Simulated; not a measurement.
# Layer-resolved density of states of La/Hf(0001)

The density of states of La/Hf(0001), projected onto the atoms of each layer (PBE, 6 × 6 k-points in the plane). Symbols along the top name the layers, the dashed line is the Fermi level. The brightest or darkest 1 % of values share one colour.

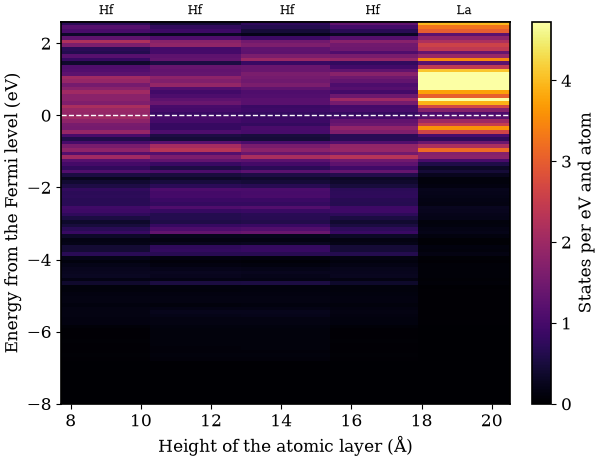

Within 1 eV of the Fermi level the La layer at 19.2 Å (one atom a cell, where full layers have four) has the most states, 7.74 per eV and atom, and the Hf layer at 14.2 Å the fewest, 1.08. There is one La atom to 35.5 Å² of surface. La sits on the upper face alone, in fcc hollows; whether it would rather sit elsewhere isn't told here. The lower face is bare. Only some of the empty bands were computed, so the map stops below the last of them and may lack states near its top. Spin–orbit coupling is left out.

Measured cost: 11 min on 4 threads of Arm Neoverse V1, shared host (relaxation of atoms and DOS, PBE, LaHf16, 17 atoms, k-mesh 6×6×1, cutoff 420 eV).
